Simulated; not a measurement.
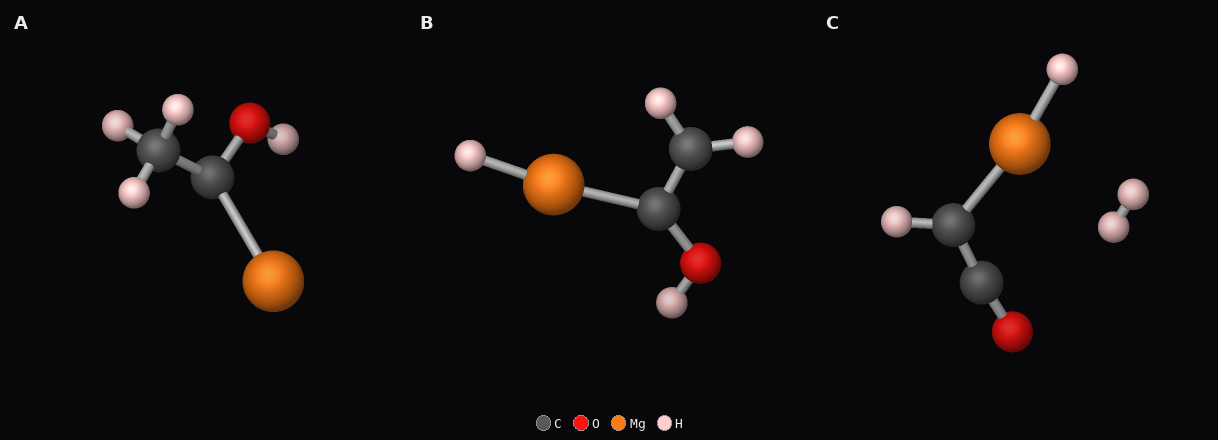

3 stationary structures of one formula. Geometries: PBE0-D4/def2-TZVP. Electronic energies: RHF-CCSD(T) (frozen core)/def2-TZVPP, without zero-point energy. No frequency run is at hand to confirm each as a minimum. Each is one conformer, not always the lowest.

> Which structure is the most stable?

B is lowest (Cs); C lies 2.8 kcal/mol above it (Cs), A lies 24.1 kcal/mol above it (C1).

Timing: 3 timed runs behind this (CCSD(T)/def2-TZVPP; inputs of 8 atoms) took 89 s to 1.8 min of wall time each, on 2 threads of Arm Neoverse V1. The hosts were shared, so the times are rough. The program was a development build.
